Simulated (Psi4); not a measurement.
# Single-point calculation of CaCl

System: CaCl (calcium monochloride), multiplicity 2, SMILES [Cl][Ca].
Method: DSD-PBEP86/cc-pVTZ, UKS (Psi4 1.11).

The geometry comes from this level: PBE0-D4/def2-TZVP.

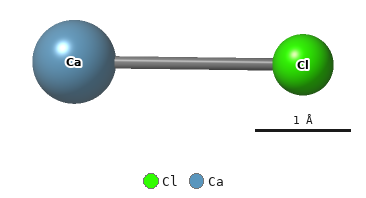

**Figure 1.** The structure (ball-and-stick view, seen on its broad side). Sticks mark near contacts. Bond lengths as drawn: Ca–Cl 2.43 Å.

### Input (job.dat)
```
memory 2.2 GB

molecule m {
  0 2
  Cl     0.000000     0.000000    -0.032760
  Ca     0.000000     0.000000     2.397140
  units angstrom
  symmetry c1
}

set globals {
  basis cc-pVTZ
  reference uks
  puream true
  e_convergence 1e-09
  d_convergence 1e-08
  scf_type pk
  dft_radial_points 99
  dft_spherical_points 590
  num_frozen_docc 10
  maxiter 100
}

result, w = energy("dsd-pbep86", return_wfn=True)
```

Run on 1 thread of Intel Xeon @ 2.50GHz (Skylake/Cascade Lake), 189 GiB of memory available, shared host.

Run as:
```bash
psi4 job.dat job.out -n 1
```

### Log
```
Psi4 1.11 release

   => Loading Basis Set <=

    Name: CC-PVTZ
    Role: ORBITAL
    Keyword: BASIS

         ---------------------------------------------------------
                                   SCF
                              UKS Reference
                        1 Threads,   2098 MiB Core
         ---------------------------------------------------------

  ==> Geometry <==

    Molecular point group: c1
    Full point group: C_inf_v

    Geometry (in Angstrom), charge = 0, multiplicity = 2:

       Center              X                  Y                   Z               Mass
    ------------   -----------------  -----------------  -----------------  -----------------
         CL           0.000000000000     0.000000000000    -1.295919242230    34.968852682000
         CA           0.000000000000     0.000000000000     1.133980757770    39.962590863000

  Running in c1 symmetry.

  Rotational constants: A = ************  B =      0.15309  C =      0.15309 [cm^-1]
  Rotational constants: A = ************  B =   4589.54335  C =   4589.54335 [MHz]
  Nuclear repulsion =   74.044302904563978

  Charge       = 0
  Multiplicity = 2
  Electrons    = 37
  Nalpha       = 19
  Nbeta        = 18

  ==> Algorithm <==

  SCF Algorithm Type is PK.
  DIIS enabled.
  MOM disabled.
  Fractional occupation disabled.
  Guess Type is SAD.
  Energy threshold   = 1.00e-09
  Density threshold  = 1.00e-08
  Integral threshold = 1.00e-12

  ==> Primary Basis <==

  Basis Set: CC-PVTZ
    Blend: CC-PVTZ
    Number of shells: 27
    Number of basis functions: 77
    Number of Cartesian functions: 88
    Spherical Harmonics?: true
    Max angular momentum: 3

  ==> DFT Potential <==

   => LibXC <=

    Version 7.1.2

   => Composite Functional: DSD-PBEP86 <=

    DSD-PBEP86 SCS Double Hybrid XC Functional (not dispersion corrected)

    Deriv               =              1
    GGA                 =           TRUE
    Meta                =          FALSE

    Exchange Hybrid     =           TRUE
    MP2 Hybrid          =           TRUE

   => Exchange Functionals <=

    0.2800     XC_GGA_X_PBE

   => Exact (HF) Exchange <=

    0.7200               HF

   => Correlation Functionals <=

    0.4400     XC_GGA_C_P86

   => MP2 Correlation <=

    MP2 SCS Hybrid      =           TRUE
    MP2 OS Alpha        =       0.510000
    MP2 SS Alpha        =       0.360000

   => LibXC Density Thresholds  <==

    XC_GGA_C_P86:  1.00E-15
    XC_GGA_X_PBE:  1.00E-15

   => Molecular Quadrature <=

    Radial Scheme          =       TREUTLER
    Pruning Scheme         =           NONE
    Nuclear Scheme         =       TREUTLER

    Blocking Scheme        =         OCTREE
    BS radius alpha        =              1
    Pruning alpha          =              1
    Radial Points          =             99
    Spherical Points       =            590
    Total Points           =         111662
    Total Blocks           =            994
    Max Points             =            253
    Max Functions          =             77
    Weights Tolerance      =       1.00E-15

  ==> Integral Setup <==

  Using in-core PK algorithm.
   Calculation information:
      Number of atoms:                   2
      Number of AO shells:              27
      Number of primitives:            179
      Number of atomic orbitals:        88
      Number of basis functions:        77

      Integral cutoff                 1.00e-12
      Number of threads:                 1

  Performing in-core PK
  Using 9021012 doubles for integral storage.
  We computed 71631 shell quartets total.
  Whereas there are 71631 unique shell quartets.

  ==> DiskJK: Disk-Based J/K Matrices <==

    J tasked:                  Yes
    K tasked:                  Yes
    wK tasked:                  No
    Memory [MiB]:             1345
    Schwarz Cutoff:          1E-12

  Cached 100.0% of DFT collocation blocks in 0.223 [GiB].

  Minimum eigenvalue in the overlap matrix is 5.1577611373E-03.
  Reciprocal condition number of the overlap matrix is 1.4389085729E-03.
    Using symmetric orthogonalization.

  ==> Pre-Iterations <==

  SCF Guess: Superposition of Atomic Densities via on-the-fly atomic UHF (no occupation information).

   -------------------------
    Irrep   Nso     Nmo
   -------------------------
     A         77      77
   -------------------------
    Total      77      77
   -------------------------

  ==> Iterations <==

                        Total Energy        Delta E     RMS |[F,P]|

   @UKS iter SAD: -1136.45111147412536   -1.13645e+03   0.00000e+00
   @UKS iter   1: -1136.93910685393507   -4.87995e-01   3.98909e-03 ADIIS/DIIS
   @UKS iter   2: -1136.97939926334880   -4.02924e-02   2.66191e-03 ADIIS/DIIS
   @UKS iter   3: -1136.99893894273191   -1.95397e-02   1.81651e-04 ADIIS/DIIS
   @UKS iter   4: -1136.99957257936967   -6.33637e-04   9.18037e-05 DIIS
   @UKS iter   5: -1136.99986584698036   -2.93268e-04   5.81349e-05 DIIS
   @UKS iter   6: -1136.99999903736420   -1.33190e-04   2.18828e-05 DIIS
   @UKS iter   7: -1137.00002086268637   -2.18253e-05   8.27097e-06 DIIS
   @UKS iter   8: -1137.00002344705013   -2.58436e-06   1.95186e-06 DIIS
   @UKS iter   9: -1137.00002352797969   -8.09296e-08   3.98786e-07 DIIS
   @UKS iter  10: -1137.00002353011791   -2.13822e-09   1.16117e-07 DIIS
   @UKS iter  11: -1137.00002353025184   -1.33923e-10   2.62345e-08 DIIS
   @UKS iter  12: -1137.00002353025934   -7.50333e-12   5.71715e-09 DIIS
  Energy and wave function converged.

  ==> Post-Iterations <==

   Electrons on quadrature grid:
      Nalpha   =   19.0000002921 ; deviation = 2.921e-07
      Nbeta    =   18.0000002925 ; deviation = 2.925e-07
      Ntotal   =   37.0000005846 ; deviation = 5.846e-07

   @Spin Contamination Metric:   3.041459919E-04
   @S^2 Expected:                7.500000000E-01
   @S^2 Observed:                7.503041460E-01
   @S   Expected:                5.000000000E-01
   @S   Observed:                5.000000000E-01

    Orbital Energies [Eh]
    ---------------------

    Alpha Occupied:

       1A   -147.974661     2A   -103.615238     3A    -16.345171
       4A    -13.260133     5A    -13.260133     6A    -13.259561
       7A    -10.111436     8A     -7.674770     9A     -7.674172
      10A     -7.674172    11A     -2.107040    12A     -1.268793
      13A     -1.266809    14A     -1.266809    15A     -0.917767
      16A     -0.398161    17A     -0.373375    18A     -0.373375
      19A     -0.200973

    Alpha Virtual:

      20A     -0.012800    21A     -0.012800    22A      0.007904
      23A      0.042962    24A      0.042962    25A      0.060022
      26A      0.076690    27A      0.076690    28A      0.090481
      29A      0.121521    30A      0.121521    31A      0.146829
      32A      0.146829    33A      0.147494    34A      0.147494
      35A      0.150119    36A      0.243178    37A      0.427006
      38A      0.446842    39A      0.446842    40A      0.470352
      41A      0.470352    42A      0.487292    43A      0.487292
      44A      0.498866    45A      0.533745    46A      0.533745
      47A      0.576209    48A      0.577740    49A      0.577740
      50A      0.590110    51A      0.590110    52A      0.610631
      53A      0.701578    54A      0.701578    55A      0.711582
      56A      0.711582    57A      0.845342    58A      0.885722
      59A      0.921595    60A      0.921595    61A      1.319907
      62A      2.197398    63A      2.197399    64A      2.268228
      65A      2.268228    66A      2.283199    67A      2.343297
      68A      2.343297    69A      2.357944    70A      2.357944
      71A      2.458114    72A      2.458114    73A      2.524705
      74A      2.562822    75A      2.562822    76A      2.753011
      77A      5.320180

    Beta Occupied:

       1A   -147.973292     2A   -103.615034     3A    -16.342964
       4A    -13.259331     5A    -13.259331     6A    -13.257773
       7A    -10.111181     8A     -7.674122     9A     -7.674122
      10A     -7.674008    11A     -2.100451    12A     -1.264124
      13A     -1.264124    14A     -1.261844    15A     -0.916149
      16A     -0.394295    17A     -0.373296    18A     -0.373296

    Beta Virtual:

      19A     -0.038186    20A      0.014080    21A      0.014080
      22A      0.028680    23A      0.054896    24A      0.054896
      25A      0.079848    26A      0.086318    27A      0.086318
      28A      0.101182    29A      0.135495    30A      0.135495
      31A      0.151323    32A      0.151323    33A      0.152280
      34A      0.152280    35A      0.156600    36A      0.249872
      37A      0.433700    38A      0.455631    39A      0.455632
      40A      0.480219    41A      0.480219    42A      0.493394
      43A      0.493394    44A      0.506558    45A      0.541975
      46A      0.541975    47A      0.585177    48A      0.585177
      49A      0.586489    50A      0.595017    51A      0.595017
      52A      0.628385    53A      0.702702    54A      0.702702
      55A      0.721683    56A      0.721683    57A      0.849670
      58A      0.888297    59A      0.924404    60A      0.924404
      61A      1.321386    62A      2.197583    63A      2.197584
      64A      2.269397    65A      2.269397    66A      2.284545
      67A      2.343151    68A      2.343151    69A      2.358278
      70A      2.358278    71A      2.458887    72A      2.458887
      73A      2.525229    74A      2.562810    75A      2.562810
      76A      2.755026    77A      5.320516

    Final Occupation by Irrep:
              A
    DOCC [    18 ]
    SOCC [     1 ]
    NA   [    19 ]
    NB   [    18 ]

  @UKS Final Energy: -1137.00002353025934

   => Energetics <=

    Nuclear Repulsion Energy =             74.0443029045639776
    One-Electron Energy =               -1711.3659532999135990
    Two-Electron Energy =                 518.5613698493675656
    DFT Exchange-Correlation Energy =     -18.2397429842770968
    Empirical Dispersion Energy =           0.0000000000000000
    VV10 Nonlocal Energy =                  0.0000000000000000
    Total Energy =                      -1137.0000235302593410

  UHF NO Occupations:
  HONO-2 :   17  A 1.9999676
  HONO-1 :   18  A 1.9999447
  HONO-0 :   19  A 1.0000000
  LUNO+0 :   20  A 0.0000553
  LUNO+1 :   21  A 0.0000324
  LUNO+2 :   22  A 0.0000324
  LUNO+3 :   23  A 0.0000181

Computation Completed

Properties will be evaluated at   0.000000,   0.000000,   0.000000 [a0]

Properties computed using the SCF density matrix

 Multipole Moments:

 ------------------------------------------------------------------------------------
     Multipole            Electronic (a.u.)      Nuclear  (a.u.)        Total (a.u.)
 ------------------------------------------------------------------------------------

 L = 1.  Multiply by 2.5417464519 to convert [e a0] to [Debye]
 Dipole X            :          0.0000000            0.0000000            0.0000000
 Dipole Y            :          0.0000000            0.0000000            0.0000000
 Dipole Z            :          0.2788641            1.2264096            1.5052737
 Magnitude           :                                                    1.5052737

 ------------------------------------------------------------------------------------

	total time  =        101 seconds =       1.68 minutes

   => Loading Basis Set <=

    Name: (CC-PVTZ AUX)
    Role: RIFIT
    Keyword: DF_BASIS_MP2

	 --------------------------------------------------------
	                          DF-MP2
	      2nd-Order Density-Fitted Moller-Plesset Theory
	              UMP2 Wavefunction,   1 Threads

	 --------------------------------------------------------

	 --------------------------------------------------------
	                 NBF =    77, NAUX =   321
	 --------------------------------------------------------
	   CLASS    FOCC     OCC    AOCC    AVIR     VIR    FVIR
	   ALPHA      10      19       9      58      58       0
	    BETA      10      18       8      59      59       0
	 --------------------------------------------------------

	-----------------------------------------------------------
	 ==================> DF-MP2 Energies <====================
	-----------------------------------------------------------
	 Reference Energy          =   -1137.0000235302593410 [Eh]
	 Singles Energy            =      -0.0000000000000000 [Eh]
	 Same-Spin Energy          =      -0.1141166682034075 [Eh]
	 Opposite-Spin Energy      =      -0.2920269600985637 [Eh]
	 Correlation Energy        =      -0.4061436283019712 [Eh]
	 Total Energy              =   -1137.4061671585614022 [Eh]
	-----------------------------------------------------------
	 ================> DF-SCS-MP2 Energies <==================
	-----------------------------------------------------------
	 SCS Same-Spin Scale       =       0.3600000000000000 [-]
	 SCS Opposite-Spin Scale   =       0.5100000000000000 [-]
	 SCS Same-Spin Energy      =      -0.0410820005532267 [Eh]
	 SCS Opposite-Spin Energy  =      -0.1489337496502675 [Eh]
	 SCS Correlation Energy    =      -0.3884712415194123 [Eh]
	 SCS Total Energy          =   -1137.3884947717788236 [Eh]
	-----------------------------------------------------------

    DSD-PBEP86 Energy Summary
    -------------------------
    DFT Reference Energy                  = -1137.0000235302593410
    Scaled MP2 Correlation                =    -0.1900157502034942
    @Final double-hybrid DFT total energy = -1137.1900392804627700

	total time  =          3 seconds =       0.05 minutes

    Psi4 run time: 0:01:44.53
```

### Summary

| quantity | value |
| --- | --- |
| outcome | converged |
| total energy | −1137.190039 hartree |
| SCF energy | −1137.000024 hartree |
| basis functions | 77 |
| ⟨S²⟩ | 0.750 |
| wall time | 1.8 min |
| peak memory | 1.3 GiB |
